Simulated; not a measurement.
**P: single-point calculation**

The run: single-point calculation of P (1 atom in the cell). Method and program: DFT, LDA, all-electron LAPW, scalar-relativistic, no spin polarisation.

Its volume is 0.52 times that of the source entry. It belongs to a series of runs on one base structure; here: volume scaled by 0.52, LAPW. Figures and captions count atoms from 1; the log counts them from 0 in places.

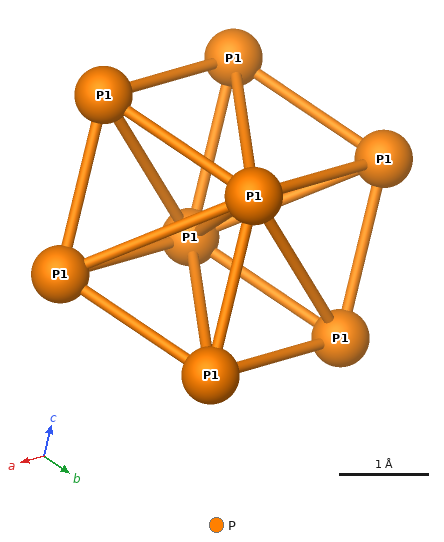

Figure 1. The input geometry (ball-and-stick view of the cell of the calculation, seen at an oblique angle; atoms are numbered from 1 in the order of the input). An atom can appear more than once, as a periodic image.

**Input**
```yaml
crystal:
  lattice:
    - [-1.208834798, 1.208834798, 1.208834798]
    - [1.208834798, -1.208834798, 1.208834798]
    - [1.208834798, 1.208834798, -1.208834798]
  atoms:
    - { symbol: P, position: [0.0, 0.0, 0.0] }
kpoints:
  mp_grid: { grid: [17, 17, 17] }
scf:
  occupations: { method: fermi_dirac, width: 0.05 }
hamiltonian:
  xc: lda
  pseudopotentials: { kind: all_electron, lapw: { basis_error: 0.001 } }
output:
  forces: true
  stress: true
  eigenvalues: true
  populations: true
```

Hardware: 1 thread of Arm Neoverse V1, 112 GiB of memory available, shared host.

Launched with:
```bash
dft run input.yaml --threads 1 --pin off --max-ram 2048MiB --backend cpu --events-out ev --progress --plain --runs-dir out
```

**What the program printed**
```
P: projections on atomic orbitals take those of the free atom 1s2 2s2 2p6 3s2 3p3, of charge +0.00 (hamiltonian.pseudopotentials.projection_atoms)
LAPW: plane waves up to 8.722 Å⁻¹, error target 1.0e-3 eV per atom; small_component_spin mean_spin; P in spheres of 1.047 Å, 13 of its electrons in bands, Dirac shells [] (how accurate: hamiltonian.pseudopotentials.lapw.basis_error, Limitations)
Engine: dft, aarch64-unknown-linux-gnu
Pseudopotentials: kind: all_electron
Pseudopotential: P, LAPW, valence charge 13, lapw/all_electron/scalar/gaussian/P, Koelling and Harmon's equation, gaussian nucleus
Functional definition: SPW92
  exchange = slater_x
  correlation = pw_c
Crystal: 1 atoms, lattice volume = 7.066 Å³
Basis set: ecut = 289.86871489396793 eV, 79 PW (Γ), exchange–correlation at level 2
Bands: 11, of which v1, the nominal top of the filled ones, is band 7 counted from 1 (6 counted from 0)
Symmetry: 48 space group operations
Space group: Im-3m (ITA 229), of the structure as read, at distance tolerance 1.9e-5 Å
k-points: 165 of 4913
Non-local potential: P, projectors of the file, none
Initial density: superposition of atomic densities (chi_scale 0.1, normalization cell)
Initial wavefunctions: plane waves of lowest kinetic energy (no species holds an atomic orbital)
Functional: x = slater, c = lda
iter 1 solved again at ethr=1.77e-4 eV; its pass at ethr=1.00e-1 eV (dr2=2.30e-2 eV) is discarded
SCF iter   1: F=—  HF=-9275.674153 eV  |F-HF|=—  |Δ(HF+E_count)|=         —  Δρ=3.35e-2  dr2=2.29e-2  ethr=1.77e-4  ⟨swp⟩=3.2  Hψ=13567  notcnv=0
preconditioner: auto → none  [metal: Δε(μ)=0.069 eV  Ē_g=23.387 eV  σ=0.050 eV  W_gap=0.33  n_scr=0 (ndim 8)  ℏωp=31.2 eV  f_vac=0.000  D(μ)=0.39/eV (n_scr^D=0)]
SCF iter   2: F=—  HF=-9275.659344 eV  |F-HF|=—  |Δ(HF+E_count)|=   1.48e-2  Δρ=1.71e-2  dr2=6.24e-3  ethr=1.76e-4  ⟨swp⟩=2.0  Hψ=5031  notcnv=0
iter 3 solved again at ethr=1.89e-7 eV; its pass at ethr=4.80e-5 eV (dr2=2.46e-5 eV) is discarded
SCF iter   3: F=—  HF=-9275.656409 eV  |F-HF|=—  |Δ(HF+E_count)|=   2.94e-3  Δρ=1.00e-3  dr2=2.46e-5  ethr=1.89e-7  ⟨swp⟩=2.0  Hψ=8351  notcnv=0
SCF iter   4: F=—  HF=-9275.656402 eV  |F-HF|=—  |Δ(HF+E_count)|=   6.88e-6  Δρ=8.81e-5  dr2=2.33e-7  ethr=1.89e-7  ⟨swp⟩=2.0  Hψ=4709  notcnv=0
SCF iter   5: F=-9275.656402 eV  HF=-9275.656402 eV  |F-HF|=1.55e-10  |Δ(HF+E_count)|=   1.93e-7  Δρ=9.02e-7  dr2=1.18e-11  ethr=1.79e-9  ⟨swp⟩=2.0  Hψ=4710  notcnv=0
SCF 1 converged in 5 iterations: F = -9275.656402 eV  dr2 = 1.18e-11
SCF converged after 5 iterations
Free energy (F): -9275.656402 eV
Harris-Foulkes:  -9275.656402 eV  (|F-HF|=1.55e-10)
Internal energy: -9275.653479 eV  (E = F + TS)
E sigma→0 (E₀):  -9275.654941 eV
Entropy (-TS):   -0.002922 eV (-2.922 meV/atom)
Fermi energy:    28.557184 eV
--- Per-component energies (eV) ---
  E_band       = -736.227255
  E_kinetic    = 9335.936763
  E_xc         = -611.224128
  E_electrostatic = -18000.366115  (all electrons and nuclei)
  E_smearing   = -0.002922  (= −TS)
  E_closure    = 0.000000  (closes the sum)
  E_atoms      = -9273.321192  (free atoms, spherical and without spin; not in F)
  Σ components = -9275.656402   (vs F -9275.656402, Δ=0.00e0)
  Basis errors (estimates in eV, not in F): energy 4.4e-4 per atom: plane waves 4.3e-4 (2.3e-4 summed), levels above the bands 1.3e-164, relativity 5.1e-9, radial functions 1.2e-5, core shells 3.0e-15; eigenvalues (radial functions only) 1.3e-5; not estimated: angular momenta, meshes, grids; target (lapw.basis_error) 1.0e-3; muffin-tin radii P 1.047 Å
--- Forces (eV/Å), atoms counted from 1 ---
  atom   1  P      0.00000000     0.00000000    -0.00000000
  max |Σ_I F_I| component: 4.72e-32 eV/Å
--- Stress (GPa, compression-positive) ---
      271.503568       0.000000       0.000000
        0.000000     271.503568       0.000000
        0.000000       0.000000     271.503568
  P = ⅓ Tr σ = 271.5036 GPa (2715.036 kbar)
--- Band table (eV; the first three rows and the last of 165) ---
  k-point 0: bands = ["-140.0770", "-91.3748", "-91.3748", "-91.3748", "2.7236", "42.4118", "42.4118", "42.4118", "45.9875", "45.9875", "45.9875"]
  k-point 1: bands = ["-140.0765", "-91.3767", "-91.3755", "-91.3748", "2.8918", "40.7682", "41.5103", "41.8704", "45.3562", "46.6254", "47.1493"]
  k-point 2: bands = ["-140.0751", "-91.3822", "-91.3776", "-91.3747", "3.3955", "37.3375", "40.0105", "40.6007", "44.0400", "45.8454", "47.7029"]
  k-point 164: bands = ["-140.0515", "-91.4184", "-91.4182", "-91.4182", "22.8016", "24.3764", "24.3764", "26.3748", "27.6712", "33.2190", "60.6986"]
--- Löwdin populations: 1 site ---
  site symbol       q [e]
     0      P     14.7102
  spilling = 0.019319 (of n_electrons = 15.000000)
```

**File populations.tsv**
```
# site	symbol	l	j	q
# orbitals = lowdin
# n_electrons = 15.000000
# spilling = 0.019319
# projection_atom_P: 1s2 2s2 2p6 3s2 3p3
0	P	0_1S	-	1.999788
0	P	0_2S	-	1.986659
0	P	0_3S	-	1.418123
0	P	1_2P	-	5.995591
0	P	1_3P	-	3.310056
```

**Key numbers**

| quantity | value |
| --- | --- |
| outcome | converged |
| space group (tolerance 0.01 Å) | Im-3m (229) |
| electrons in bands (core shells apart) | 13 |
| free energy | −9275.6564 eV |
| Fermi energy | 28.557 eV |
| pressure | 271.50 GPa |
| largest force (length of the vector) | under 0.001 eV/Å |
| wall time | 5.8 s |
| peak memory | 0.24 GiB |

**Notes**

The cell is under a pressure of 272 GPa at this level, so it is not at its equilibrium volume.
